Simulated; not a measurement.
# Settings and their price: hcp Mg, size series (36 atoms)

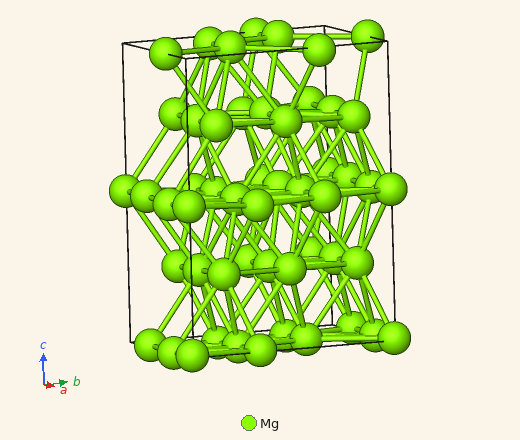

The cell (magnesium green). Some periodic images of atoms are drawn too.

The cell holds 36 atoms: 36 Mg. Its edges and angles: a = 9.627 Å, b = 9.627 Å, c = 10.422 Å, α = 90.0°, β = 90.0°, γ = 120.0°. It derives from Mg (hcp), repeated 3×3×2. Hcp Mg (a = 3.209 Å, c = 5.211 Å), 3 x 3 x 2 conventional cells; every coordinate displaced by a Gaussian of 0.05 Å.

Geometry: as built.

Reference run: Kohn-Sham DFT, PBE, PAW (set soft_2), plane waves, cutoff 420 eV, k-mesh 2×2×2, cold smearing of 0.15 eV.

```
r.m.s. force component                           : 0.1159 eV/Å
pressure                                         : -0.2692 GPa
spacing of highest filled and lowest empty level : 0.0227 eV
SCF cycles                                       : 6
time                                             : 31 s on 4 threads of Arm Neoverse V2, shared host
```

Q: Estimate how much each variant changes the results, and its time and memory.
- Γ point alone
- accuracy low
- k-mesh 3×3×3
- functional BLYP
- dispersion D3(BJ)+ATM
- own harder PAW set (620 eV)
- cutoff 500 eV
- functional PBEsol

Differences are against the plane-wave reference (Kohn-Sham DFT, PBE, PAW (set soft_2), plane waves), whose r.m.s. force component is 0.116 eV/Å. Energies are set beside the reference only for runs with its functional, potentials and electron count. The program adds a Pulay correction for the finite basis to its stress, so pressure follows the cutoff otherwise than in a code without one. Times are for 4 threads of Arm Neoverse V2, shared host. The reference's time includes grids, which some other runs skip.

```tsv
run	Δ force, r.m.s. (meV/Å)	share of r.m.s. force (%)	Δ energy (meV/atom)	Δ pressure (GPa)	cycles	time	host memory (GiB)
reference	-	-	-	-	6	31 s	3.2
Γ point alone	56.9	49.1	315	0.622	8	4.2 s	0.85
accuracy low	0.001	6.0e-4	0	0	6	29 s	3.2
k-mesh 3×3×3	9.72	8.39	-27.4	0.0173	6	95 s	4.1
functional BLYP	21.4	18.5	-	0.708	7	30 s	3.2
dispersion D3(BJ)+ATM	0.831	0.717	-	-1.71	6	29 s	3.2
own harder PAW set (620 eV)	0.105	0.091	-	-0.0198	8	70 s	6.3
cutoff 500 eV	0.006	0.0048	-0.158	-0.001	6	36 s	4.0
functional PBEsol	2.02	1.75	-	-0.672	6	29 s	3.2
```

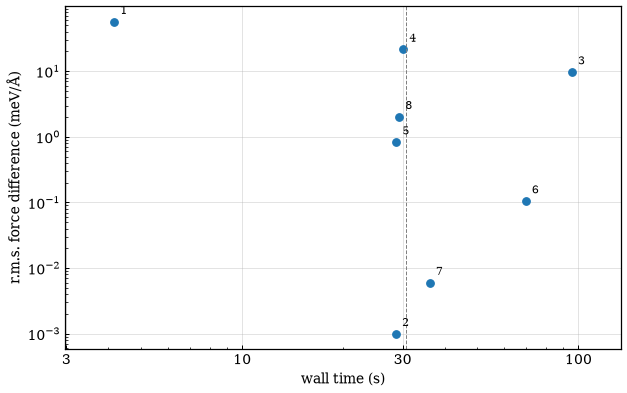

Force difference from the reference against wall time; the dashed line marks the reference's time. Points: 1 Γ point alone; 2 accuracy low; 3 k-mesh 3×3×3; 4 functional BLYP; 5 dispersion D3(BJ)+ATM; 6 own harder PAW set (620 eV); 7 cutoff 500 eV; 8 functional PBEsol.

Accuracy low had no effect here: forces stay within 0.002 meV/Å and the energy within 0.002 meV/atom. Among the changes of functional, dispersion, potentials or spin set against this reference, functional BLYP moves the forces most, by 21 meV/Å r.m.s. (19 %). Among numerical settings that move the forces the force difference runs from 0.006 meV/Å (cutoff 500 eV) to 57 meV/Å (Γ point alone). The tighter setting k-mesh 3×3×3 moves forces by 8.4 %, so the reference isn't converged in that respect. 

[Logs are printed without paths, hosts, clocks, repeated set-up lines and the standing remarks that a program may print on its own settings, such as how far it seeks lower states.]

[Hosts, paths, dates, database ids (printed as entryN), source tags and the programs' standing remarks are cut or masked in the printed files.]
